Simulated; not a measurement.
# Molecular dynamics of MoHCl3F3 (part 1 of 4)

MoHCl3F3, multiplicity 2, computed with UKS PBE/def2-SVP.

It belongs to a series of runs on one base structure; here: dynamics from the highest image of the converged band.

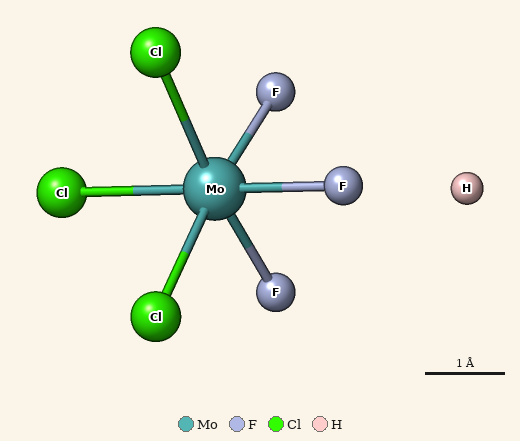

*The input geometry (ball-and-stick view, seen on its broad side). Sticks mark near contacts.*

Bond lengths as drawn: Cl–Mo 2.29 to 2.30 Å and F–Mo 1.86 to 1.90 Å.

Key numbers

| quantity | value |
| --- | --- |
| outcome | finished |
| mean temperature over the second half | 1501 K |
| trajectory | 200 steps, 100 fs |
| ensemble | nve |
| temperature in the input | 100.0 K |
| time step | 0.5 fs |
| potential energy (last step) | −47555.0181 eV |
| mean-field energy (last step) | −47555.0181 eV |
| ⟨S²⟩ (last step) | 0.754 |
| largest force (length of the vector) (last step) | 5.002 eV/Å |
| hardware | 4 threads of Intel Xeon (Granite Rapids), 32 GiB of memory available, shared host |
| wall time | 6.8 min (CPU time 26 min) |
| peak memory | 0.42 GiB |

So short a trajectory is not equilibrated.

Input file
```yaml
crystal:
  periodic: [false, false, false]
  atoms:
    - { symbol: Mo, position_ang: [-0.120318, -0.120005, 0.004718] }
    - { symbol: F, position_ang: [-0.384548, -0.383516, 1.865093] }
    - { symbol: F, position_ang: [1.707762, -0.092459, 0.366094] }
    - { symbol: F, position_ang: [-0.093229, 1.708206, 0.365354] }
    - { symbol: Cl, position_ang: [-2.401685, -0.027993, -0.247614] }
    - { symbol: Cl, position_ang: [-0.027796, -2.40144, -0.246627] }
    - { symbol: Cl, position_ang: [0.233255, 0.232878, -2.227064] }
    - { symbol: H, position_ang: [0.546558, 0.544328, 3.070048] }
magnetization:
  spin_polarized: true
  initial_magnetization: 1
basis:
  gaussian: { orbitals: def2-SVP }
hamiltonian:
  xc: pbe
md:
  timestep: 0.5
  n_steps: 200
  ensemble: nve
  temperature: 100.0
  initial_velocities: maxwell_boltzmann
  seed: 11806
```

Launch command:
```bash
dft run input.yaml --threads 4 --pin off --max-ram 5120MiB --backend cpu --events-out ev --progress --plain --runs-dir out
```

The program's output
```
Engine: dft, x86_64-unknown-linux-gnu
Functional definition: PBE
  parameter kappa = 0.804
  parameter beta = 0.06672455060314922
  exchange = pbe_x(kappa = kappa, mu = beta*pi^2/3)
  correlation = pbe_c(beta = beta)
1390 factors; their error is unknown
mean field evaluation 1: about -47547.4470 eV, gradient 4.3e1 eV
mean field evaluation 2: about -47255.2102 eV, gradient 2.5e2 eV
mean field evaluation 4: about -47549.4551 eV, gradient 3.1e1 eV
mean field evaluation 8: about -47554.0154 eV, gradient 3.1e0 eV
mean field evaluation 16: about -47554.0143 eV, gradient 5.0e-2 eV
mean field evaluation 32: about -47553.8594 eV, gradient 4.8e0 eV
mean field -47554.01432997 eV, -1747.5777933577 hartree, gradient 5.0e-5 eV, S^2 0.756764; 3 other end points of the search recorded, 0 dependent functions left out
the calculation of the forces begins
reference -47554.01440398 eV, -1747.5777960775 hartree; 47, 46 occupied and 85, 86 virtual orbitals, 1390 factors
md step     0: t =     0.00 fs  T =   100.0 K  F+E_penalty+E_count = -47554.01432997 eV  E_kin = 0.077556 eV  conserved = -47553.93677397 eV  (94 SCF iters)
these checks for a lower state are left out or cut short: starts, cluster_reference, orbital_swaps, neighbouring_geometries, increment
1390 factors; their error is unknown
mean field -47554.01424327 eV, -1747.5777901716 hartree, gradient 1.5e-5 eV, S^2 0.756812; 0 other end points of the search recorded, 0 dependent functions left out
the calculation of the forces begins
reference -47554.01431727 eV, -1747.5777928912 hartree; 47, 46 occupied and 85, 86 virtual orbitals, 1390 factors
md step     1: t =     0.50 fs  T =    99.9 K  F+E_penalty+E_count = -47554.01424327 eV  E_kin = 0.077469 eV  conserved = -47553.93677383 eV  (35 SCF iters)
[... from here on the SCF iterations and repeated set-up lines of each step are left out, up to the last step ...]
md step     2: t =     1.00 fs  T =    99.6 K  F+E_penalty+E_count = -47554.01398159 eV  E_kin = 0.077208 eV  conserved = -47553.93677356 eV  (35 SCF iters)
md step     3: t =     1.50 fs  T =    99.0 K  F+E_penalty+E_count = -47554.01354881 eV  E_kin = 0.076776 eV  conserved = -47553.93677318 eV  (35 SCF iters)
md step     4: t =     2.00 fs  T =    98.2 K  F+E_penalty+E_count = -47554.01295064 eV  E_kin = 0.076178 eV  conserved = -47553.93677269 eV  (35 SCF iters)
md step     5: t =     2.50 fs  T =    97.2 K  F+E_penalty+E_count = -47554.01219460 eV  E_kin = 0.075422 eV  conserved = -47553.93677210 eV  (35 SCF iters)
md step     6: t =     3.00 fs  T =    96.1 K  F+E_penalty+E_count = -47554.01128987 eV  E_kin = 0.074518 eV  conserved = -47553.93677140 eV  (35 SCF iters)
md step     7: t =     3.50 fs  T =    94.7 K  F+E_penalty+E_count = -47554.01024726 eV  E_kin = 0.073477 eV  conserved = -47553.93677063 eV  (35 SCF iters)
md step     8: t =     4.00 fs  T =    93.2 K  F+E_penalty+E_count = -47554.00907895 eV  E_kin = 0.072309 eV  conserved = -47553.93676977 eV  (35 SCF iters)
md step     9: t =     4.50 fs  T =    91.6 K  F+E_penalty+E_count = -47554.00779850 eV  E_kin = 0.071030 eV  conserved = -47553.93676883 eV  (35 SCF iters)
md step    10: t =     5.00 fs  T =    89.8 K  F+E_penalty+E_count = -47554.00642065 eV  E_kin = 0.069653 eV  conserved = -47553.93676783 eV  (35 SCF iters)
md step    11: t =     5.50 fs  T =    87.9 K  F+E_penalty+E_count = -47554.00496124 eV  E_kin = 0.068194 eV  conserved = -47553.93676677 eV  (35 SCF iters)
md step    12: t =     6.00 fs  T =    86.0 K  F+E_penalty+E_count = -47554.00343706 eV  E_kin = 0.066671 eV  conserved = -47553.93676565 eV  (35 SCF iters)
md step    13: t =     6.50 fs  T =    83.9 K  F+E_penalty+E_count = -47554.00186579 eV  E_kin = 0.065101 eV  conserved = -47553.93676449 eV  (35 SCF iters)
md step    14: t =     7.00 fs  T =    81.9 K  F+E_penalty+E_count = -47554.00026590 eV  E_kin = 0.063503 eV  conserved = -47553.93676328 eV  (35 SCF iters)
md step    15: t =     7.50 fs  T =    79.8 K  F+E_penalty+E_count = -47553.99865647 eV  E_kin = 0.061895 eV  conserved = -47553.93676193 eV  (35 SCF iters)
md step    16: t =     8.00 fs  T =    77.7 K  F+E_penalty+E_count = -47553.99705755 eV  E_kin = 0.060297 eV  conserved = -47553.93676063 eV  (35 SCF iters)
md step    17: t =     8.50 fs  T =    75.7 K  F+E_penalty+E_count = -47553.99548979 eV  E_kin = 0.058730 eV  conserved = -47553.93675948 eV  (35 SCF iters)
md step    18: t =     9.00 fs  T =    73.8 K  F+E_penalty+E_count = -47553.99397402 eV  E_kin = 0.057216 eV  conserved = -47553.93675809 eV  (35 SCF iters)
md step    19: t =     9.50 fs  T =    71.9 K  F+E_penalty+E_count = -47553.99253233 eV  E_kin = 0.055776 eV  conserved = -47553.93675653 eV  (34 SCF iters)
md step    20: t =    10.00 fs  T =    70.2 K  F+E_penalty+E_count = -47553.99118785 eV  E_kin = 0.054433 eV  conserved = -47553.93675502 eV  (34 SCF iters)
md step    21: t =    10.50 fs  T =    68.6 K  F+E_penalty+E_count = -47553.98996446 eV  E_kin = 0.053211 eV  conserved = -47553.93675341 eV  (34 SCF iters)
md step    22: t =    11.00 fs  T =    67.2 K  F+E_penalty+E_count = -47553.98888752 eV  E_kin = 0.052136 eV  conserved = -47553.93675168 eV  (33 SCF iters)
md step    23: t =    11.50 fs  T =    66.1 K  F+E_penalty+E_count = -47553.98798418 eV  E_kin = 0.051234 eV  conserved = -47553.93674981 eV  (35 SCF iters)
md step    24: t =    12.00 fs  T =    65.2 K  F+E_penalty+E_count = -47553.98728376 eV  E_kin = 0.050536 eV  conserved = -47553.93674764 eV  (35 SCF iters)
md step    25: t =    12.50 fs  T =    64.6 K  F+E_penalty+E_count = -47553.98681885 eV  E_kin = 0.050074 eV  conserved = -47553.93674531 eV  (35 SCF iters)
md step    26: t =    13.00 fs  T =    64.3 K  F+E_penalty+E_count = -47553.98662558 eV  E_kin = 0.049883 eV  conserved = -47553.93674265 eV  (35 SCF iters)
md step    27: t =    13.50 fs  T =    64.5 K  F+E_penalty+E_count = -47553.98674522 eV  E_kin = 0.050006 eV  conserved = -47553.93673957 eV  (35 SCF iters)
md step    28: t =    14.00 fs  T =    65.1 K  F+E_penalty+E_count = -47553.98722561 eV  E_kin = 0.050490 eV  conserved = -47553.93673592 eV  (35 SCF iters)
md step    29: t =    14.50 fs  T =    66.3 K  F+E_penalty+E_count = -47553.98812314 eV  E_kin = 0.051392 eV  conserved = -47553.93673160 eV  (35 SCF iters)
md step    30: t =    15.00 fs  T =    68.1 K  F+E_penalty+E_count = -47553.98950522 eV  E_kin = 0.052779 eV  conserved = -47553.93672630 eV  (35 SCF iters)
md step    31: t =    15.50 fs  T =    70.6 K  F+E_penalty+E_count = -47553.99145387 eV  E_kin = 0.054734 eV  conserved = -47553.93671973 eV  (35 SCF iters)
md step    32: t =    16.00 fs  T =    74.0 K  F+E_penalty+E_count = -47553.99407020 eV  E_kin = 0.057359 eV  conserved = -47553.93671152 eV  (35 SCF iters)
md step    33: t =    16.50 fs  T =    78.4 K  F+E_penalty+E_count = -47553.99748035 eV  E_kin = 0.060779 eV  conserved = -47553.93670115 eV  (37 SCF iters)
md step    34: t =    17.00 fs  T =    84.0 K  F+E_penalty+E_count = -47554.00184368 eV  E_kin = 0.065156 eV  conserved = -47553.93668789 eV  (37 SCF iters)
md step    35: t =    17.50 fs  T =    91.2 K  F+E_penalty+E_count = -47554.00736367 eV  E_kin = 0.070693 eV  conserved = -47553.93667078 eV  (36 SCF iters)
md step    36: t =    18.00 fs  T =   100.1 K  F+E_penalty+E_count = -47554.01430307 eV  E_kin = 0.077655 eV  conserved = -47553.93664853 eV  (36 SCF iters)
md step    37: t =    18.50 fs  T =   111.4 K  F+E_penalty+E_count = -47554.02300412 eV  E_kin = 0.086385 eV  conserved = -47553.93661877 eV  (36 SCF iters)
md step    38: t =    19.00 fs  T =   125.5 K  F+E_penalty+E_count = -47554.03391936 eV  E_kin = 0.097340 eV  conserved = -47553.93657945 eV  (41 SCF iters)
md step    39: t =    19.50 fs  T =   143.3 K  F+E_penalty+E_count = -47554.04765111 eV  E_kin = 0.111125 eV  conserved = -47553.93652643 eV  (42 SCF iters)
md step    40: t =    20.00 fs  T =   165.8 K  F+E_penalty+E_count = -47554.06501181 eV  E_kin = 0.128558 eV  conserved = -47553.93645407 eV  (42 SCF iters)
md step    41: t =    20.50 fs  T =   194.4 K  F+E_penalty+E_count = -47554.08710999 eV  E_kin = 0.150756 eV  conserved = -47553.93635415 eV  (43 SCF iters)
md step    42: t =    21.00 fs  T =   231.1 K  F+E_penalty+E_count = -47554.11547690 eV  E_kin = 0.179263 eV  conserved = -47553.93621433 eV  (43 SCF iters)
md step    43: t =    21.50 fs  T =   278.8 K  F+E_penalty+E_count = -47554.15225562 eV  E_kin = 0.216239 eV  conserved = -47553.93601627 eV  (43 SCF iters)
md step    44: t =    22.00 fs  T =   341.4 K  F+E_penalty+E_count = -47554.20048519 eV  E_kin = 0.264753 eV  conserved = -47553.93573213 eV  (44 SCF iters)
md step    45: t =    22.50 fs  T =   424.5 K  F+E_penalty+E_count = -47554.26452953 eV  E_kin = 0.329208 eV  conserved = -47553.93532108 eV  (45 SCF iters)
md step    46: t =    23.00 fs  T =   536.4 K  F+E_penalty+E_count = -47554.35070754 eV  E_kin = 0.415979 eV  conserved = -47553.93472874 eV  (45 SCF iters)
md step    47: t =    23.50 fs  T =   688.8 K  F+E_penalty+E_count = -47554.46813356 eV  E_kin = 0.534225 eV  conserved = -47553.93390900 eV  (47 SCF iters)
md step    48: t =    24.00 fs  T =   898.0 K  F+E_penalty+E_count = -47554.62939648 eV  E_kin = 0.696416 eV  conserved = -47553.93298087 eV  (48 SCF iters)
md step    49: t =    24.50 fs  T =  1180.5 K  F+E_penalty+E_count = -47554.84852751 eV  E_kin = 0.915539 eV  conserved = -47553.93298826 eV  (216 SCF iters)
md step    50: t =    25.00 fs  T =  1533.0 K  F+E_penalty+E_count = -47555.12601966 eV  E_kin = 1.188967 eV  conserved = -47553.93705307 eV  (59 SCF iters)
md step    51: t =    25.50 fs  T =  1888.3 K  F+E_penalty+E_count = -47555.41169088 eV  E_kin = 1.464523 eV  conserved = -47553.94716815 eV  (55 SCF iters)
md step    52: t =    26.00 fs  T =  2076.4 K  F+E_penalty+E_count = -47555.57434760 eV  E_kin = 1.610392 eV  conserved = -47553.96395608 eV  (50 SCF iters)
md step    53: t =    26.50 fs  T =  1841.4 K  F+E_penalty+E_count = -47555.40738384 eV  E_kin = 1.428150 eV  conserved = -47553.97923351 eV  (51 SCF iters)
md step    54: t =    27.00 fs  T =  1086.9 K  F+E_penalty+E_count = -47554.79975446 eV  E_kin = 0.842945 eV  conserved = -47553.95680920 eV  (51 SCF iters)
md step    55: t =    27.50 fs  T =   405.4 K  F+E_penalty+E_count = -47554.21222868 eV  E_kin = 0.314421 eV  conserved = -47553.89780792 eV  (51 SCF iters)
md step    56: t =    28.00 fs  T =   674.2 K  F+E_penalty+E_count = -47554.44381712 eV  E_kin = 0.522884 eV  conserved = -47553.92093291 eV  (51 SCF iters)
md step    57: t =    28.50 fs  T =  1582.8 K  F+E_penalty+E_count = -47555.20162877 eV  E_kin = 1.227523 eV  conserved = -47553.97410587 eV  (51 SCF iters)
md step    58: t =    29.00 fs  T =  2202.1 K  F+E_penalty+E_count = -47555.68248410 eV  E_kin = 1.707878 eV  conserved = -47553.97460639 eV  (52 SCF iters)
md step    59: t =    29.50 fs  T =  2286.1 K  F+E_penalty+E_count = -47555.72968475 eV  E_kin = 1.772978 eV  conserved = -47553.95670698 eV  (49 SCF iters)
md step    60: t =    30.00 fs  T =  2047.8 K  F+E_penalty+E_count = -47555.53191010 eV  E_kin = 1.588195 eV  conserved = -47553.94371529 eV  (54 SCF iters)
md step    61: t =    30.50 fs  T =  1704.7 K  F+E_penalty+E_count = -47555.25917151 eV  E_kin = 1.322090 eV  conserved = -47553.93708181 eV  (52 SCF iters)
md step    62: t =    31.00 fs  T =  1376.5 K  F+E_penalty+E_count = -47555.00197789 eV  E_kin = 1.067544 eV  conserved = -47553.93443433 eV  (56 SCF iters)
md step    63: t =    31.50 fs  T =  1109.5 K  F+E_penalty+E_count = -47554.79465408 eV  E_kin = 0.860496 eV  conserved = -47553.93415820 eV  (55 SCF iters)
md step    64: t =    32.00 fs  T =   908.9 K  F+E_penalty+E_count = -47554.63959907 eV  E_kin = 0.704891 eV  conserved = -47553.93470783 eV  (53 SCF iters)
md step    65: t =    32.50 fs  T =   764.4 K  F+E_penalty+E_count = -47554.52804499 eV  E_kin = 0.592810 eV  conserved = -47553.93523508 eV  (50 SCF iters)
md step    66: t =    33.00 fs  T =   665.3 K  F+E_penalty+E_count = -47554.45154760 eV  E_kin = 0.515989 eV  conserved = -47553.93555897 eV  (53 SCF iters)
md step    67: t =    33.50 fs  T =   604.9 K  F+E_penalty+E_count = -47554.40484973 eV  E_kin = 0.469168 eV  conserved = -47553.93568189 eV  (50 SCF iters)
md step    68: t =    34.00 fs  T =   580.6 K  F+E_penalty+E_count = -47554.38592374 eV  E_kin = 0.450304 eV  conserved = -47553.93561973 eV  (51 SCF iters)
md step    69: t =    34.50 fs  T =   593.6 K  F+E_penalty+E_count = -47554.39574793 eV  E_kin = 0.460382 eV  conserved = -47553.93536588 eV  (50 SCF iters)
md step    70: t =    35.00 fs  T =   649.2 K  F+E_penalty+E_count = -47554.43841533 eV  E_kin = 0.503530 eV  conserved = -47553.93488531 eV  (55 SCF iters)
md step    71: t =    35.50 fs  T =   757.6 K  F+E_penalty+E_count = -47554.52166177 eV  E_kin = 0.587529 eV  conserved = -47553.93413311 eV  (54 SCF iters)
md step    72: t =    36.00 fs  T =   933.9 K  F+E_penalty+E_count = -47554.65747436 eV  E_kin = 0.724283 eV  conserved = -47553.93319152 eV  (57 SCF iters)
md step    73: t =    36.50 fs  T =  1196.3 K  F+E_penalty+E_count = -47554.86060762 eV  E_kin = 0.927841 eV  conserved = -47553.93276658 eV  (58 SCF iters)
md step    74: t =    37.00 fs  T =  1554.1 K  F+E_penalty+E_count = -47555.13930886 eV  E_kin = 1.205288 eV  conserved = -47553.93402076 eV  (60 SCF iters)
md step    75: t =    37.50 fs  T =  1988.9 K  F+E_penalty+E_count = -47555.48014018 eV  E_kin = 1.542504 eV  conserved = -47553.93763628 eV  (56 SCF iters)
md step    76: t =    38.00 fs  T =  2434.2 K  F+E_penalty+E_count = -47555.83370643 eV  E_kin = 1.887836 eV  conserved = -47553.94587084 eV  (54 SCF iters)
md step    77: t =    38.50 fs  T =  2736.9 K  F+E_penalty+E_count = -47556.08510647 eV  E_kin = 2.122662 eV  conserved = -47553.96244417 eV  (51 SCF iters)
md step    78: t =    39.00 fs  T =  2622.2 K  F+E_penalty+E_count = -47556.01843277 eV  E_kin = 2.033671 eV  conserved = -47553.98476138 eV  (55 SCF iters)
md step    79: t =    39.50 fs  T =  1851.8 K  F+E_penalty+E_count = -47555.41332231 eV  E_kin = 1.436191 eV  conserved = -47553.97713177 eV  (54 SCF iters)
md step    80: t =    40.00 fs  T =   874.8 K  F+E_penalty+E_count = -47554.58110521 eV  E_kin = 0.678489 eV  conserved = -47553.90261592 eV  (52 SCF iters)
md step    81: t =    40.50 fs  T =   877.8 K  F+E_penalty+E_count = -47554.58285920 eV  E_kin = 0.680779 eV  conserved = -47553.90208031 eV  (54 SCF iters)
md step    82: t =    41.00 fs  T =  1867.6 K  F+E_penalty+E_count = -47555.42523123 eV  E_kin = 1.448445 eV  conserved = -47553.97678620 eV  (54 SCF iters)
md step    83: t =    41.50 fs  T =  2658.1 K  F+E_penalty+E_count = -47556.04646900 eV  E_kin = 2.061540 eV  conserved = -47553.98492934 eV  (55 SCF iters)
md step    84: t =    42.00 fs  T =  2791.8 K  F+E_penalty+E_count = -47556.12794978 eV  E_kin = 2.165181 eV  conserved = -47553.96276897 eV  (63 SCF iters)
md step    85: t =    42.50 fs  T =  2502.9 K  F+E_penalty+E_count = -47555.88743126 eV  E_kin = 1.941142 eV  conserved = -47553.94628950 eV  (63 SCF iters)
md step    86: t =    43.00 fs  T =  2065.3 K  F+E_penalty+E_count = -47555.54001890 eV  E_kin = 1.601778 eV  conserved = -47553.93824065 eV  (59 SCF iters)
md step    87: t =    43.50 fs  T =  1630.3 K  F+E_penalty+E_count = -47555.19934225 eV  E_kin = 1.264385 eV  conserved = -47553.93495723 eV  (65 SCF iters)
md step    88: t =    44.00 fs  T =  1262.6 K  F+E_penalty+E_count = -47554.91311311 eV  E_kin = 0.979238 eV  conserved = -47553.93387558 eV  (57 SCF iters)
md step    89: t =    44.50 fs  T =   984.3 K  F+E_penalty+E_count = -47554.69710329 eV  E_kin = 0.763395 eV  conserved = -47553.93370806 eV  (57 SCF iters)
md step    90: t =    45.00 fs  T =   799.2 K  F+E_penalty+E_count = -47554.55364108 eV  E_kin = 0.619814 eV  conserved = -47553.93382674 eV  (59 SCF iters)
md step    91: t =    45.50 fs  T =   705.3 K  F+E_penalty+E_count = -47554.48093505 eV  E_kin = 0.547034 eV  conserved = -47553.93390069 eV  (60 SCF iters)
md step    92: t =    46.00 fs  T =   701.6 K  F+E_penalty+E_count = -47554.47792137 eV  E_kin = 0.544122 eV  conserved = -47553.93379961 eV  (59 SCF iters)
md step    93: t =    46.50 fs  T =   789.9 K  F+E_penalty+E_count = -47554.54615190 eV  E_kin = 0.612578 eV  conserved = -47553.93357369 eV  (57 SCF iters)
md step    94: t =    47.00 fs  T =   974.4 K  F+E_penalty+E_count = -47554.68913292 eV  E_kin = 0.755726 eV  conserved = -47553.93340696 eV  (57 SCF iters)
md step    95: t =    47.50 fs  T =  1258.5 K  F+E_penalty+E_count = -47554.90966497 eV  E_kin = 0.976053 eV  conserved = -47553.93361185 eV  (57 SCF iters)
md step    96: t =    48.00 fs  T =  1637.8 K  F+E_penalty+E_count = -47555.20506092 eV  E_kin = 1.270228 eV  conserved = -47553.93483323 eV  (55 SCF iters)
md step    97: t =    48.50 fs  T =  2087.5 K  F+E_penalty+E_count = -47555.55750785 eV  E_kin = 1.618999 eV  conserved = -47553.93850904 eV  (54 SCF iters)
md step    98: t =    49.00 fs  T =  2535.0 K  F+E_penalty+E_count = -47555.91357548 eV  E_kin = 1.966063 eV  conserved = -47553.94751232 eV  (53 SCF iters)
md step    99: t =    49.50 fs  T =  2811.9 K  F+E_penalty+E_count = -47556.14651760 eV  E_kin = 2.180808 eV  conserved = -47553.96570964 eV  (56 SCF iters)
md step   100: t =    50.00 fs  T =  2621.6 K  F+E_penalty+E_count = -47556.02158185 eV  E_kin = 2.033247 eV  conserved = -47553.98833512 eV  (58 SCF iters)
md step   101: t =    50.50 fs  T =  1753.9 K  F+E_penalty+E_count = -47555.33245863 eV  E_kin = 1.360291 eV  conserved = -47553.97216753 eV  (57 SCF iters)
md step   102: t =    51.00 fs  T =   808.0 K  F+E_penalty+E_count = -47554.51860631 eV  E_kin = 0.626622 eV  conserved = -47553.89198412 eV  (54 SCF iters)
md step   103: t =    51.50 fs  T =   986.6 K  F+E_penalty+E_count = -47554.67738123 eV  E_kin = 0.765192 eV  conserved = -47553.91218905 eV  (57 SCF iters)
```
